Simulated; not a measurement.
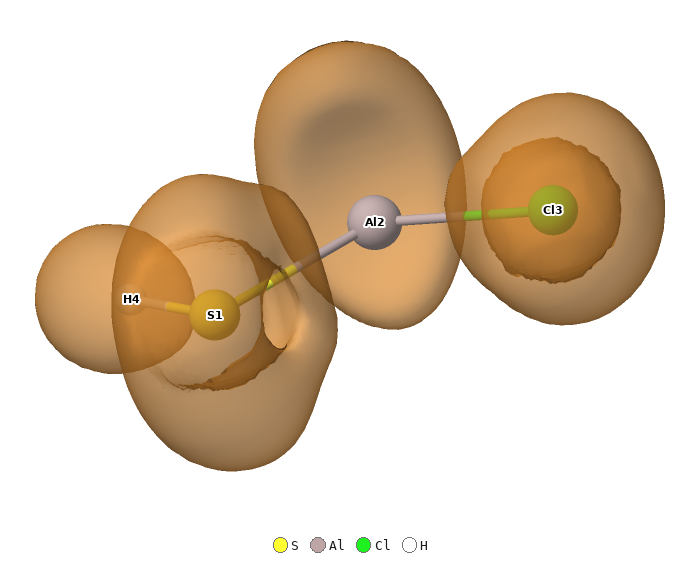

Figure. AlClHS (doublet). Isosurface of the electron localisation function at 0.8 (orange), seen at an oblique angle. Core shells and regions of very low density are left out.

Geometry: PBE0-D4/def2-TZVP.

Method: UKS PBE0-D4/def2-TZVPP.

> Identify the bonds, lone pairs and shells in this picture.

At this value the surface marks out one region around a hydrogen nucleus, one region on S in which the atom's valence shell and bonds are merged, one lobe on Al, pointing away from the bonds (non-bonding electrons) and one region wrapped around Cl (its valence shell).

Values along some short contacts:
Al–Cl (2.11 Å): the ELF peaks at about 0.85 in the valence shell of Cl, 0.9 Å from its nucleus, and is about 0.80 at the midpoint. Al–S (2.19 Å): the ELF peaks at about 0.90 in the valence shell of S, 1.0 Å from its nucleus, and is about 0.85 at the midpoint.

Run time: a run of the PBE0-D4/def2-TZVPP single point behind this (4 atoms in its input) took 3.5 s on 2 threads of AMD EPYC 7R13. The host was shared with other jobs. The program was a development build.
